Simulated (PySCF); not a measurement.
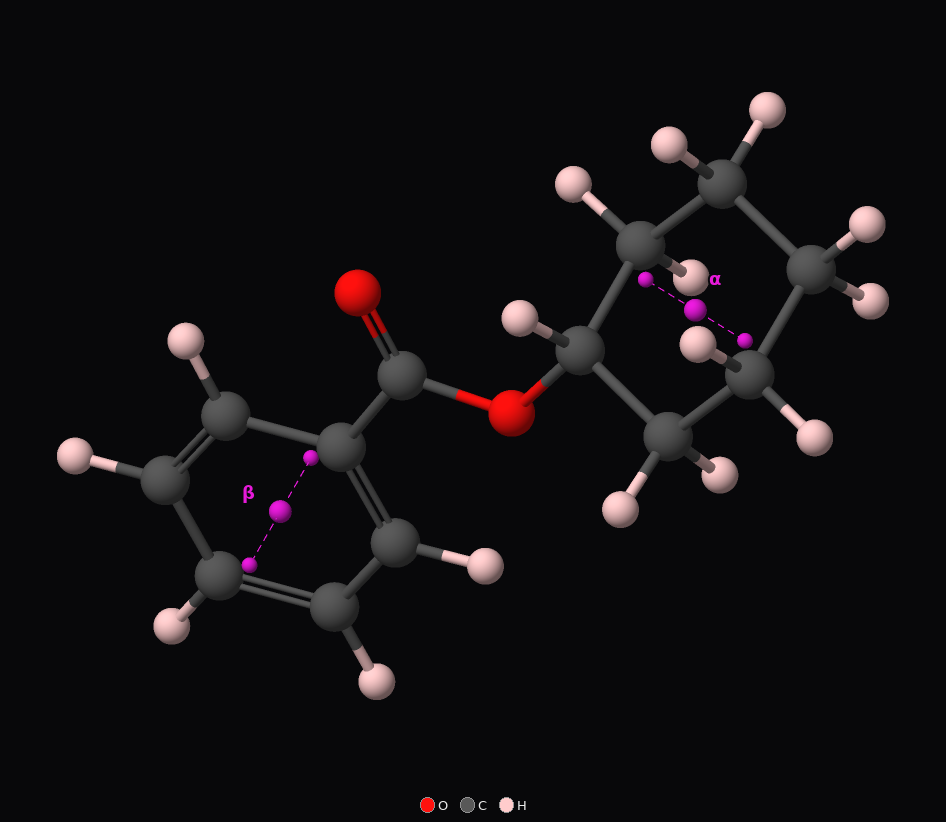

The small points mark where nucleus-independent chemical shifts (NICS) were computed: at the centre of each lettered ring and 1 Å above and below it. The computed structure is the end point of a PBE0-D3(BJ)/def2-SVP optimisation. No frequency run is at hand to confirm it as a minimum. Properties computed with GIAO PBE0/pcSseg-2 NMR shielding, non-relativistic, gas phase (PySCF 2.14.0).

Give NICS(0), NICS(1) and the out-of-plane component NICS(1)zz for each ring (means of the two sides).

```csv
ring,members,NICS(0),NICS(1),NICS(1)zz
α,C6,−3.3,−2.2,2.8
β,C6,−8.2,−10.0,−28.0
```

Values in ppm.

Question. What do the values say about the ring currents?

Answer. Ring α: weak, as in a non-aromatic ring. Ring β: diatropic, as in an aromatic ring. NICS is one index among several.

Run time: the PBE0/pcSseg-2 NMR shielding run behind this (31 atoms in its input) took 67 s on 2 threads of Arm Neoverse V2, with a peak memory of 1.9 GiB. The host was shared, so the time is rough.
